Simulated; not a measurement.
# C2H3FOSi: vertical energies of changing the electron count from a Python script

What does it cost to change the electron count of C2H3FOSi? Wanted for C2H3FOSi: vertical energies of changing the electron count.

All numbers are computed with an electronic-structure code through its Python package. Level of theory: r2SCAN+D4/def2-SVPD.

### Step 1. The system

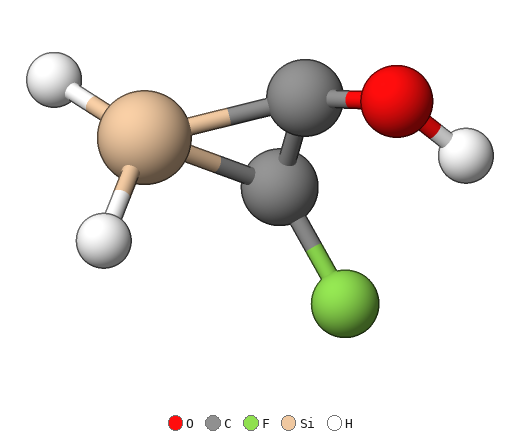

The starting structure, viewed from a chosen angle; oxygen red, carbon grey, fluorine green, silicon light orange, hydrogen white.

Input file c2h3fosi.xyz:

```xyz
8

O    -0.61710    1.27950    1.11790
C    -0.71990    0.37740    0.12470
C     0.09300    0.28190   -0.90690
F     1.26560    1.10520   -0.95810
Si   -0.12290   -1.28880   -0.00560
H    -0.17910    2.10470    0.73980
H     1.16260   -1.67440    0.69780
H    -0.79000   -2.24250   -0.86550
```

### Step 2. The code

run_ip.py

```python
"""Vertical ionisation energy and electron affinity of C2H3FOSi."""

import dft as az

BASIS_SET = "def2-SVPD"
XC = "r2scan"
DISPERSION = "d4"


def energy_of(molecule, charge=0, unpaired=0):
    calc = molecule.calculation().basis(gaussian=BASIS_SET).functional(XC, dispersion=DISPERSION)
    if charge:
        calc = calc.charge(charge)
    if unpaired:
        calc = calc.spin("collinear", total=unpaired)
    return calc.run(threads=1, backend="cpu").report["free_energy_ev"]

system = az.Crystal.molecule_from_extxyz("c2h3fosi.xyz")

# total-energy differences at one geometry
parent = energy_of(system, 0, 0)
cation = energy_of(system, 1, 1)
print(f"E(N)   = {parent:.5f} eV")
print(f"E(N-1) = {cation:.5f} eV  (1 unpaired)")
print(f"vertical ionisation energy {cation - parent:.3f} eV")
anion = energy_of(system, -1, 1)
print(f"E(N+1) = {anion:.5f} eV  (1 unpaired)")
print(f"vertical electron affinity {parent - anion:.3f} eV" + ("" if anion < parent else " (unbound in this basis)"))
print(f"fundamental gap IP - EA = {cation + anion - 2 * parent:.3f} eV")
```

### Step 3. The run

On the command line:

```
> python run_ip.py
```

The log of the run:

```text
E(N)   = -14749.08308 eV
E(N-1) = -14739.87178 eV  (1 unpaired)
vertical ionisation energy 9.211 eV
E(N+1) = -14749.38574 eV  (1 unpaired)
vertical electron affinity 0.303 eV
fundamental gap IP - EA = 8.909 eV
```

Wall time 43 s (1 thread of Arm Neoverse V2, shared host); peak memory 0.3 GiB.

### Step 4. The runs side by side

From the records of these 3 runs:

```csv
run,system,unpaired or total moment,energy (eV),<S²>,SCF cycles,CPU time (s)
1,C2H3FOSi,not set,-14749.0831,0.00,18,6.1
2,"C2H3FOSi, charge +1",1,-14739.8718,0.78,30,17
3,"C2H3FOSi, charge -1",1,-14749.3857,0.76,28,19
```

Totals carry meaning only in balanced differences at one level of theory.

### Step 5. Summary of results

| quantity | value |
| --- | --- |
| vertical ionisation energy | 9.211 eV |
| vertical electron affinity | 0.303 eV |
| runs compared | 3 |

**Reading.** The ionisation energy is a difference of two total energies at the neutral geometry. The anion lies below the neutral molecule at this geometry. At this unrelaxed geometry removing an electron costs 9.21 eV and adding one releases 0.30 eV. The geometry is a force-field or estimated start, not a minimum of this method, and the basis set is short of its limit. All parts are taken at fixed geometry, without zero-point energy. At an unrelaxed start these energies can be a whole eV from those at the minimum, and a small affinity can change sign.
